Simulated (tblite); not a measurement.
## Geometry relaxation of C₂H₆GeNO (part 1 of 2)

The run: geometry relaxation of C₂H₆GeNO, multiplicity 2. Method and program: GFN2-xTB, U-SCC (tblite 0.8.0).

The geometry comes from this level: GFN2-xTB.

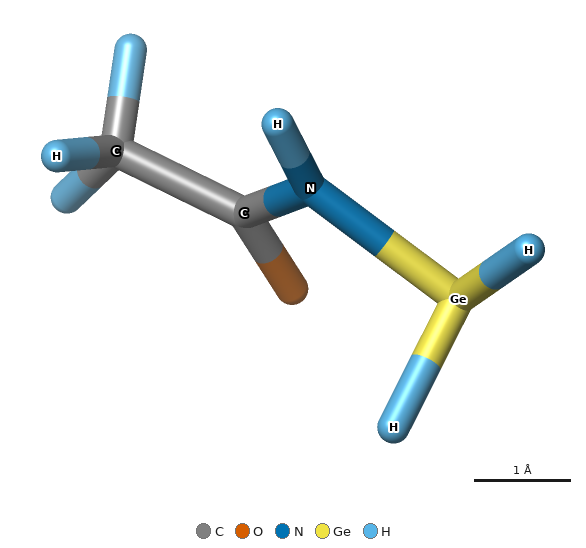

*The input geometry (stick view, seen at an oblique angle). Sticks mark near contacts.*

Input file (xtb_job.py)
```python
import json
import numpy as np
from tblite.interface import Calculator
from tblite.interface import symbols_to_numbers
from scipy.optimize import minimize

symbols = list(map(str, np.loadtxt("start.xyz", skiprows=2, usecols=0, dtype=str, ndmin=1)))
numbers = np.array(symbols_to_numbers(symbols))
positions = np.loadtxt("start.xyz", skiprows=2, usecols=(1, 2, 3), ndmin=2) / 0.529177210903

tb = Calculator("GFN2-xTB", numbers, positions, charge=0, uhf=1)
tb.set("verbosity", 0)
tb.set("accuracy", 0.01)
tb.add("spin-polarization", 1.0)
last, frames, energies, grads = [None], [], [], []

def fun(x):
    tb.update(x.reshape(-1, 3))
    last[0] = tb.singlepoint(last[0])
    return float(last[0].get('energy')), last[0].get('gradient').ravel()

def show(x):
    e, g = fun(x)
    frames.append(x.reshape(-1, 3).tolist())
    energies.append(e)
    grads.append(g.reshape(-1, 3).tolist())
    print(f"{len(energies) - 1:4d} {e:16.9f} {np.abs(g).max():12.3e} {np.linalg.norm(g):12.3e}")

print("step      energy/Eh       max grad     grad norm")
show(positions.ravel())
opt = minimize(fun, positions.ravel(), jac=True, method="BFGS", callback=show, options={"gtol": 3e-05, "maxiter": 500})
print("converged:", opt.success, "-", opt.message)
fun(opt.x)
result = last[0]
final = opt.x.reshape(-1, 3)
print("final geometry (angstrom)")
for s, p in zip(symbols, final * 0.529177210903):
    print(f"{s:<2} {p[0]:12.6f} {p[1]:12.6f} {p[2]:12.6f}")
print(f"Energy: {result.get('energy') * 2625.4996:.8f} kJ/mol")
eps = np.atleast_2d(result.get("orbital-energies")) * 27.211386
occ = np.atleast_2d(result.get("orbital-occupations"))
filled = occ.sum(axis=0) if eps.shape[0] == 1 else occ[0]
homo = np.nonzero(filled > 0.5)[0].max()
print(f"HOMO {eps[0, homo]:.4f} eV")
if homo + 1 < eps.shape[1]:
    print(f"LUMO {eps[0, homo + 1]:.4f} eV, gap {eps[0, homo + 1] - eps[0, homo]:.4f} eV")
mu = result.get("dipole") * 2.541746
print(f"Dipole moment: {np.linalg.norm(mu):.4f} D, components " + " ".join(f"{c:.4f}" for c in mu))
q = result.get("charges")
print("Charges:", " ".join(f"{s}{i + 1}={c:+.4f}" for i, (s, c) in enumerate(zip(symbols, q))))
out = {k: np.asarray(result.get(k)).tolist() for k in ("energy", "gradient", "charges", "dipole", "orbital-energies", "orbital-occupations")}
out.update(symbols=symbols, positions=(positions * 0.529177210903).tolist(), final=final.tolist(), frames=frames, step_energies=energies, grads=grads, success=bool(opt.success))
json.dump(out, open("results.json", "w"))
```

File start.xyz
```
11

C     -0.659700    -1.145660     1.236580
C     -0.452360    -0.297660     0.011670
O     -1.057460    -0.495030    -1.045260
N      0.401900     0.718010     0.034970
Ge     0.354000     1.380110    -1.777460
H     -1.225820    -0.576510     1.972480
H      0.297450    -1.422030     1.673530
H     -1.218280    -2.038990     0.972820
H      0.895880     0.953080     0.882700
H      1.363520     2.619370    -1.529590
H      1.300870     0.305310    -2.432440
```

Hardware: 1 thread of Intel Xeon @ 2.50GHz (Skylake/Cascade Lake), 189 GiB of memory available, shared host.

Launched with:
```bash
python xtb_job.py
```

Output
```
step      energy/Eh       max grad     grad norm
   0    -16.243668463    9.035e-04    1.891e-03
   1    -16.243671368    7.712e-04    1.442e-03
   2    -16.243676031    6.011e-04    1.421e-03
   3    -16.243681657    8.099e-04    1.582e-03
   4    -16.243683860    4.399e-04    1.118e-03
   5    -16.243685174    3.562e-04    7.063e-04
   6    -16.243685997    3.540e-04    7.714e-04
   7    -16.243687229    4.696e-04    9.754e-04
   8    -16.243688500    4.327e-04    9.601e-04
   9    -16.243689532    3.829e-04    7.399e-04
  10    -16.243690352    3.698e-04    6.410e-04
  11    -16.243691058    3.807e-04    6.678e-04
  12    -16.243691592    2.684e-04    5.583e-04
  13    -16.243691889    1.454e-04    3.687e-04
  14    -16.243692082    1.464e-04    3.413e-04
  15    -16.243692324    2.992e-04    4.667e-04
  16    -16.243692681    3.756e-04    5.918e-04
  17    -16.243693065    2.829e-04    5.357e-04
  18    -16.243693345    1.253e-04    3.605e-04
  19    -16.243693533    1.116e-04    3.233e-04
  20    -16.243693722    2.309e-04    4.010e-04
  21    -16.243693943    2.514e-04    4.333e-04
  22    -16.243694148    1.450e-04    3.544e-04
  23    -16.243694314    9.309e-05    2.993e-04
  24    -16.243694491    1.755e-04    3.749e-04
  25    -16.243694742    3.069e-04    5.012e-04
  26    -16.243695063    3.342e-04    5.333e-04
  27    -16.243695371    2.118e-04    4.301e-04
  28    -16.243695633    1.318e-04    3.800e-04
  29    -16.243695925    2.100e-04    4.958e-04
  30    -16.243696353    3.621e-04    6.644e-04
  31    -16.243696902    4.143e-04    6.950e-04
  32    -16.243697386    2.660e-04    5.068e-04
  33    -16.243697683    1.454e-04    3.439e-04
  34    -16.243697873    1.373e-04    3.464e-04
  35    -16.243698036    1.799e-04    3.459e-04
  36    -16.243698170    1.355e-04    2.710e-04
  37    -16.243698266    8.926e-05    2.168e-04
  38    -16.243698353    1.192e-04    2.526e-04
  39    -16.243698468    1.517e-04    3.244e-04
  40    -16.243698630    1.869e-04    3.637e-04
  41    -16.243698817    1.364e-04    3.314e-04
  42    -16.243698982    1.101e-04    2.769e-04
  43    -16.243699104    1.390e-04    2.584e-04
  44    -16.243699198    1.122e-04    2.466e-04
  45    -16.243699289    9.621e-05    2.384e-04
  46    -16.243699402    1.225e-04    2.751e-04
  47    -16.243699566    1.639e-04    3.634e-04
  48    -16.243699790    1.822e-04    4.325e-04
  49    -16.243700036    1.736e-04    4.068e-04
  50    -16.243700254    1.514e-04    3.371e-04
  51    -16.243700458    1.613e-04    3.527e-04
  52    -16.243700701    1.999e-04    4.410e-04
  53    -16.243700989    2.186e-04    4.766e-04
  54    -16.243701249    1.485e-04    3.908e-04
  55    -16.243701444    1.317e-04    3.116e-04
  56    -16.243701625    1.604e-04    3.539e-04
  57    -16.243701848    2.197e-04    4.405e-04
  58    -16.243702111    2.095e-04    4.515e-04
  59    -16.243702366    1.621e-04    3.794e-04
  60    -16.243702606    1.516e-04    3.729e-04
  61    -16.243702893    1.991e-04    4.812e-04
  62    -16.243703273    2.864e-04    5.755e-04
  63    -16.243703641    2.541e-04    4.965e-04
  64    -16.243703886    1.315e-04    3.383e-04
  65    -16.243704068    1.367e-04    3.500e-04
  66    -16.243704348    2.826e-04    5.498e-04
  67    -16.243704828    4.648e-04    8.125e-04
  68    -16.243705665    6.429e-04    1.084e-03
  69    -16.243707059    7.973e-04    1.321e-03
  70    -16.243709002    8.265e-04    1.367e-03
  71    -16.243710242    5.737e-04    9.314e-04
  72    -16.243710993    2.499e-04    5.651e-04
  73    -16.243711236    3.242e-04    6.381e-04
  74    -16.243711569    2.472e-04    4.637e-04
  75    -16.243711910    1.695e-04    3.836e-04
  76    -16.243712423    1.611e-04    3.533e-04
  77    -16.243713050    1.785e-04    3.871e-04
  78    -16.243713655    1.665e-04    3.941e-04
  79    -16.243714025    1.401e-04    3.529e-04
  80    -16.243714254    1.516e-04    3.604e-04
  81    -16.243714573    1.530e-04    3.486e-04
  82    -16.243715004    1.470e-04    4.161e-04
  83    -16.243715445    1.626e-04    3.674e-04
  84    -16.243715727    1.130e-04    2.870e-04
  85    -16.243715861    1.125e-04    2.641e-04
  86    -16.243716025    1.043e-04    2.636e-04
  87    -16.243716285    9.721e-05    2.860e-04
  88    -16.243716631    1.545e-04    3.195e-04
  89    -16.243716865    1.510e-04    2.966e-04
  90    -16.243717049    9.160e-05    2.507e-04
  91    -16.243717166    8.888e-05    2.239e-04
  92    -16.243717291    7.657e-05    2.262e-04
  93    -16.243717441    1.467e-04    2.716e-04
  94    -16.243717633    2.073e-04    3.459e-04
  95    -16.243717908    2.331e-04    4.120e-04
  96    -16.243718300    2.696e-04    4.532e-04
  97    -16.243718699    2.348e-04    4.010e-04
  98    -16.243718973    1.306e-04    3.255e-04
  99    -16.243719152    6.756e-05    1.742e-04
 100    -16.243719211    6.078e-05    1.279e-04
 101    -16.243719240    5.060e-05    1.223e-04
 102    -16.243719291    4.656e-05    1.170e-04
 103    -16.243719367    4.056e-05    1.081e-04
 104    -16.243719427    2.998e-05    8.441e-05
converged: True - Optimization terminated successfully.
final geometry (angstrom)
C     -0.661303    -1.144866     1.235393
C     -0.440846    -0.311814     0.003332
O     -0.997656    -0.551160    -1.072151
N      0.377250     0.732408     0.034671
Ge     0.354300     1.354136    -1.795811
H     -1.073562    -0.524003     2.028849
H      0.285861    -1.558533     1.576171
H     -1.350870    -1.953662     1.012296
H      0.834727     0.996202     0.894265
H      1.296096     2.656842    -1.528413
H      1.376005     0.304450    -2.388602
Energy: -42647.87885687 kJ/mol
HOMO -9.7215 eV
LUMO -5.9805 eV, gap 3.7409 eV
Dipole moment: 3.3578 D, components 0.9900 0.3523 3.1891
Charges: C1=-0.1348 C2=+0.2834 O3=-0.3852 N4=-0.2989 Ge5=+0.2438 H6=+0.0617 H7=+0.0618 H8=+0.0722 H9=+0.1599 H10=-0.0415 H11=-0.0224
```

Trajectory as extended XYZ (Å, eV, eV/Å), 20 of the 105 frames kept, from step=0 to step=104
```
11
Properties=species:S:1:pos:R:3:forces:R:3 step=0 energy=-442.01274
C    -0.6597   -1.1457    1.2366    0.0047   0.0127  -0.0057
C    -0.4524   -0.2977    0.0117   -0.0173  -0.0260   0.0079
O    -1.0575   -0.4950   -1.0453    0.0213   0.0059   0.0050
N     0.4019    0.7180    0.0350    0.0264   0.0247  -0.0137
Ge    0.3540    1.3801   -1.7775   -0.0465  -0.0151  -0.0129
H    -1.2258   -0.5765    1.9725   -0.0034  -0.0006   0.0017
H     0.2974   -1.4220    1.6735   -0.0051  -0.0037  -0.0053
H    -1.2183   -2.0390    0.9728   -0.0011   0.0029   0.0037
H     0.8959    0.9531    0.8827   -0.0042  -0.0115   0.0009
H     1.3635    2.6194   -1.5296    0.0192   0.0397   0.0230
H     1.3009    0.3053   -2.4324    0.0061  -0.0292  -0.0047
11
Properties=species:S:1:pos:R:3:forces:R:3 step=5 energy=-442.01319
C    -0.6598   -1.1448    1.2365   -0.0005  -0.0002   0.0003
C    -0.4512   -0.2973    0.0121    0.0022  -0.0035  -0.0049
O    -1.0552   -0.4949   -1.0457    0.0041   0.0021  -0.0080
N     0.4033    0.7182    0.0340    0.0008  -0.0032   0.0075
Ge    0.3482    1.3784   -1.7798    0.0158   0.0041  -0.0091
H    -1.2262   -0.5764    1.9728    0.0013   0.0042   0.0014
H     0.2970   -1.4225    1.6729    0.0016  -0.0002   0.0021
H    -1.2185   -2.0382    0.9734   -0.0044   0.0028  -0.0032
H     0.8957    0.9517    0.8829    0.0083   0.0016   0.0048
H     1.3655    2.6253   -1.5259   -0.0183   0.0026   0.0066
H     1.3012    0.3005   -2.4330   -0.0109  -0.0103   0.0025
11
Properties=species:S:1:pos:R:3:forces:R:3 step=11 energy=-442.01335
C    -0.6600   -1.1443    1.2361   -0.0023  -0.0003  -0.0018
C    -0.4498   -0.2975    0.0114    0.0158   0.0196  -0.0020
O    -1.0521   -0.4942   -1.0477    0.0002  -0.0055   0.0018
N     0.4048    0.7183    0.0345   -0.0033  -0.0088   0.0018
Ge    0.3497    1.3779   -1.7816   -0.0059  -0.0057   0.0132
H    -1.2255   -0.5751    1.9726    0.0025   0.0030  -0.0053
H     0.2965   -1.4229    1.6729   -0.0026  -0.0024  -0.0018
H    -1.2200   -2.0369    0.9728   -0.0013   0.0030  -0.0003
H     0.8977    0.9509    0.8837   -0.0008  -0.0019  -0.0075
H     1.3604    2.6288   -1.5223   -0.0045  -0.0020  -0.0007
H     1.2983    0.2950   -2.4325    0.0022   0.0010   0.0026
11
Properties=species:S:1:pos:R:3:forces:R:3 step=16 energy=-442.01340
C    -0.6600   -1.1439    1.2355    0.0021   0.0001   0.0012
C    -0.4485   -0.2970    0.0112   -0.0113  -0.0193   0.0053
O    -1.0508   -0.4946   -1.0479    0.0052   0.0038   0.0015
N     0.4058    0.7180    0.0347    0.0077   0.0095  -0.0048
Ge    0.3488    1.3768   -1.7804   -0.0034   0.0004  -0.0069
H    -1.2250   -0.5737    1.9716    0.0004   0.0035  -0.0007
H     0.2960   -1.4237    1.6726   -0.0008  -0.0023   0.0002
H    -1.2209   -2.0358    0.9722   -0.0037   0.0011  -0.0021
H     0.8989    0.9506    0.8834    0.0037  -0.0004   0.0041
H     1.3579    2.6292   -1.5214   -0.0020  -0.0012  -0.0014
H     1.2979    0.2940   -2.4315    0.0019   0.0049   0.0036
11
Properties=species:S:1:pos:R:3:forces:R:3 step=22 energy=-442.01344
C    -0.6601   -1.1440    1.2356   -0.0008   0.0015  -0.0018
C    -0.4469   -0.2978    0.0116    0.0053   0.0075  -0.0058
O    -1.0487   -0.4948   -1.0480   -0.0038  -0.0037  -0.0031
N     0.4072    0.7177    0.0347   -0.0026  -0.0042   0.0036
Ge    0.3468    1.3760   -1.7811    0.0009   0.0003   0.0016
H    -1.2241   -0.5713    1.9705    0.0012  -0.0030   0.0037
H     0.2952   -1.4257    1.6727   -0.0026  -0.0042   0.0028
H    -1.2234   -2.0343    0.9714   -0.0013   0.0015   0.0043
H     0.9009    0.9500    0.8833    0.0016   0.0001   0.0002
H     1.3544    2.6293   -1.5214   -0.0018   0.0035  -0.0030
H     1.2986    0.2949   -2.4293    0.0039   0.0007  -0.0026
11
Properties=species:S:1:pos:R:3:forces:R:3 step=27 energy=-442.01347
C    -0.6605   -1.1438    1.2354   -0.0008  -0.0010   0.0048
C    -0.4451   -0.2980    0.0111   -0.0092  -0.0109   0.0077
O    -1.0469   -0.4954   -1.0487    0.0039   0.0020   0.0032
N     0.4085    0.7174    0.0348    0.0008   0.0008  -0.0018
Ge    0.3456    1.3754   -1.7819    0.0039  -0.0022   0.0028
H    -1.2225   -0.5702    1.9711   -0.0005   0.0036   0.0002
H     0.2932   -1.4292    1.6739    0.0015  -0.0001  -0.0062
H    -1.2268   -2.0325    0.9724   -0.0008   0.0017  -0.0028
H     0.9030    0.9488    0.8832   -0.0009  -0.0001  -0.0012
H     1.3505    2.6311   -1.5228   -0.0010   0.0062  -0.0022
H     1.3010    0.2965   -2.4284    0.0031   0.0001  -0.0045
11
Properties=species:S:1:pos:R:3:forces:R:3 step=33 energy=-442.01353
C    -0.6621   -1.1441    1.2369   -0.0007   0.0011  -0.0037
C    -0.4435   -0.2997    0.0123    0.0011   0.0022  -0.0029
O    -1.0435   -0.4974   -1.0488   -0.0054  -0.0075   0.0034
N     0.4103    0.7154    0.0354    0.0060   0.0029  -0.0013
Ge    0.3454    1.3732   -1.7822    0.0005  -0.0008  -0.0038
H    -1.2197   -0.5667    1.9730    0.0027  -0.0008   0.0015
H     0.2905   -1.4361    1.6734    0.0003   0.0036  -0.0042
H    -1.2339   -2.0290    0.9734   -0.0040  -0.0013   0.0014
H     0.9064    0.9468    0.8826   -0.0007   0.0010   0.0068
H     1.3426    2.6377   -1.5268   -0.0012  -0.0016   0.0032
H     1.3075    0.2999   -2.4292    0.0015   0.0012  -0.0003
11
Properties=species:S:1:pos:R:3:forces:R:3 step=38 energy=-442.01355
C    -0.6626   -1.1440    1.2369    0.0004   0.0004   0.0013
C    -0.4430   -0.2999    0.0124    0.0023   0.0034  -0.0013
O    -1.0431   -0.4987   -1.0483    0.0009   0.0030  -0.0036
N     0.4114    0.7149    0.0353   -0.0035  -0.0061   0.0007
Ge    0.3455    1.3726   -1.7827   -0.0003  -0.0003   0.0010
H    -1.2184   -0.5659    1.9737    0.0015   0.0007   0.0020
H     0.2899   -1.4373    1.6724    0.0025  -0.0009  -0.0008
H    -1.2363   -2.0280    0.9739    0.0001   0.0027   0.0014
H     0.9069    0.9463    0.8832   -0.0047  -0.0002  -0.0029
H     1.3403    2.6391   -1.5272   -0.0010  -0.0028   0.0026
H     1.3095    0.3009   -2.4296    0.0019   0.0001  -0.0004
```

Timing: the tblite run behind this (11 atoms in its input) took 3.3 s of wall time on one thread of Intel Xeon at 2.5 GHz (Skylake/Cascade Lake). The machine was shared with other jobs.
